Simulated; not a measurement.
# CH₁₄ClFSi₄: what the fields show

The calculation's input:

```
crystal:
  periodic: [false, false, false]
  atoms:
    - {symbol: Si, position_ang: [-0.451658, -0.050632, -0.333392]}
    - {symbol: Si, position_ang: [2.087433, -0.344176, -0.076627]}
    - {symbol: Si, position_ang: [-1.989663, -0.201187, 1.435445]}
    - {symbol: Si, position_ang: [-0.681264, -1.890231, -1.762790]}
    - {symbol: C, position_ang: [-0.457260, 1.627345, -1.170386]}
    - {symbol: H, position_ang: [1.334796, 1.427759, 2.433722]}
    - {symbol: Cl, position_ang: [1.042987, 2.703553, 2.462957]}
    - {symbol: H, position_ang: [0.714619, -0.188387, 0.951995]}
    - {symbol: F, position_ang: [1.516811, -0.215370, 1.992123]}
    - {symbol: H, position_ang: [2.606947, -1.677209, 0.274753]}
    - {symbol: H, position_ang: [1.945394, -0.355826, -1.574659]}
    - {symbol: H, position_ang: [2.887977, 0.859452, 0.214104]}
    - {symbol: H, position_ang: [-3.355946, -0.042291, 0.865487]}
    - {symbol: H, position_ang: [-1.872269, -1.549790, 2.047369]}
    - {symbol: H, position_ang: [-1.740469, 0.852498, 2.450036]}
    - {symbol: H, position_ang: [-2.113198, -2.281173, -1.861465]}
    - {symbol: H, position_ang: [0.096239, -3.034136, -1.220040]}
    - {symbol: H, position_ang: [-0.175119, -1.539973, -3.115541]}
    - {symbol: H, position_ang: [-1.445364, 1.824994, -1.594074]}
    - {symbol: H, position_ang: [0.277058, 1.665900, -1.977359]}
    - {symbol: H, position_ang: [-0.228252, 2.408583, -0.441556]}
basis:
  gaussian: {orbitals: def2-TZVPP}
hamiltonian: {xc: pbe0, dispersion: d4}
output: {orbitals: {seedname: orbitals}}
```

Run with:

```sh
dft run in.yaml --threads 4 --pin off --events-out ev --progress --plain --max-ram 66560MiB --backend cuda --devices 0, --max-vram 37GiB
```

A transition-state structure; geometry: PBE0-D4/def2-TZVP.

Level of theory: RKS PBE0-D4/def2-TZVPP.

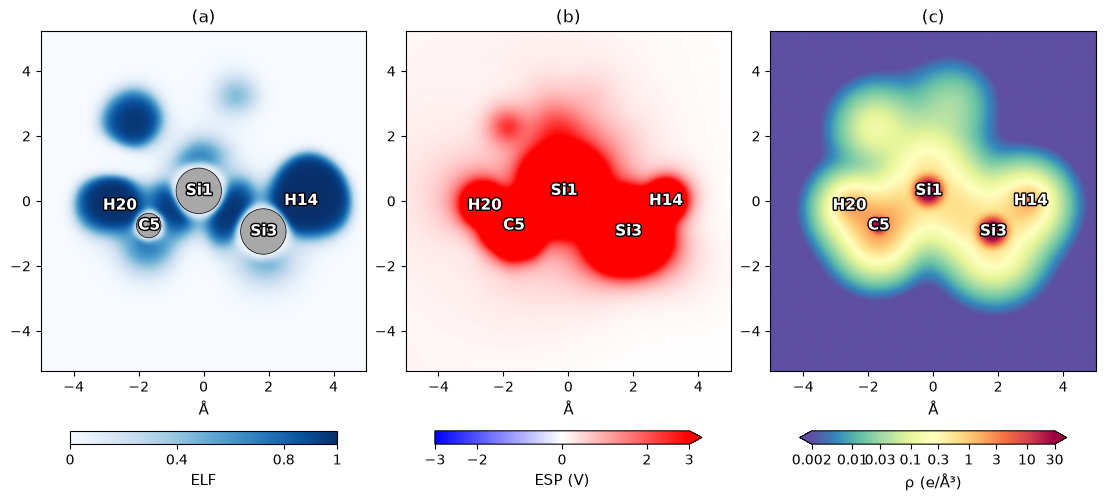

Figure 1. (a) ELF; (b) molecular electrostatic potential; (c) total electron density on the plane of atoms Si1, C5 and H20. Grey discs cover the atomic cores in the ELF map.

Question: Read the bonding off the picture.

Answer:
- The plane passes through Si, C and H nuclei.
- C–Si (1.88 Å): the density is about 0.94 e/Å³ at the midpoint; the ELF peaks at about 0.95 between the atoms; a covalent bond.
- Si–Si (2.35 Å): ρ is about 0.62 e/Å³ halfway; the ELF peaks at about 1 between the atoms, as expected for a covalent bond.
- C–H (1.09 Å): ρ at the midpoint is about 2 e/Å³; the ELF climbs to about 1 towards the hydrogen, as it does in any bond to H: an ordinary covalent bond to hydrogen.
- Si–H (1.49 Å): ρ at the midpoint is about 0.81 e/Å³; the ELF climbs to about 1 towards the hydrogen.
- The potential has no marked negative region in this plane.

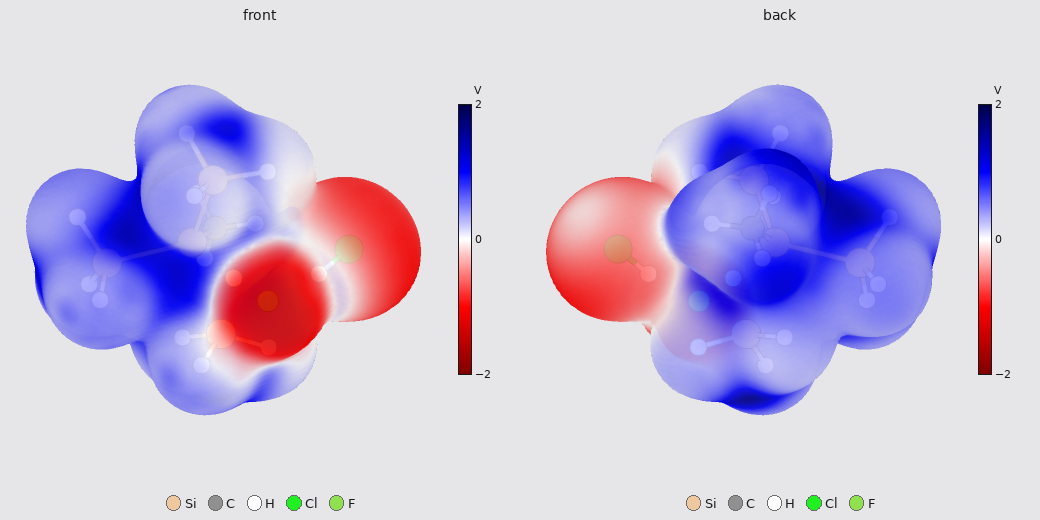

Figure 2. The electrostatic potential painted on the density surface at 0.002 e/bohr³, seen from the front and from behind; red is negative and blue positive.

Question: Describe the electrostatic potential map.

Answer: The most negative region (about −1.3 V) lies over F9, the most positive (about +1.5 V) over Si1, Si2 and Si4.

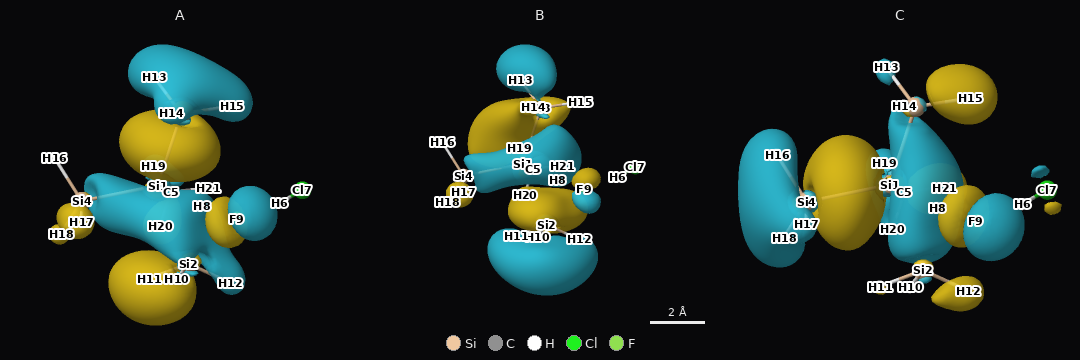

Figure 3. Three frontier orbitals at ±0.06 Å⁻³ᐟ² (yellow and cyan are the two phases), in no order.

Question: Order the three orbitals by energy and name them.

Answer: C is the HOMO−1 (−8.37 eV). Its weight (Hirshfeld) is mainly on Si1 (about 25 %), Si4 (about 25 %) and F9 (about 20 %). A is the HOMO (−8.01 eV). It lies mainly on Si1 (about 25 %), Si3 (about 20 %), Si2 (about 15 %), H11 (about 10 %) and F9 (about 10 %). B is the LUMO (−1.37 eV). It lies mainly on Si2 (about 30 %), Si1 (about 20 %) and Si3 (about 15 %).

Question: What is the HOMO–LUMO gap?

Answer: 6.64 eV between the orbital energies.

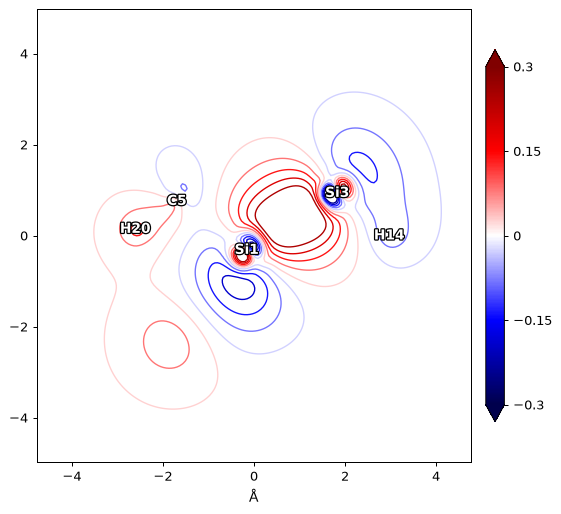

Figure 4. The HOMO on the plane of atoms Si3, Si1 and C5 (values in Å⁻³ᐟ²; the overall sign is arbitrary).

Question: Where does this orbital lie, and at what energy?

Answer: By Hirshfeld shares it lies mainly on Si1 (about 25 %), Si3 (about 20 %), Si2 (about 15 %), H11 (about 10 %) and F9 (about 10 %). Its energy is −8.01 eV.

Time and hardware: the PBE0-D4/def2-TZVPP run behind this (21 atoms in its input) needed 10 s (wall time) on one NVIDIA H100 GPU, with 4 threads of AMD EPYC 7R13. The host and GPU were shared, and the program was a development build.
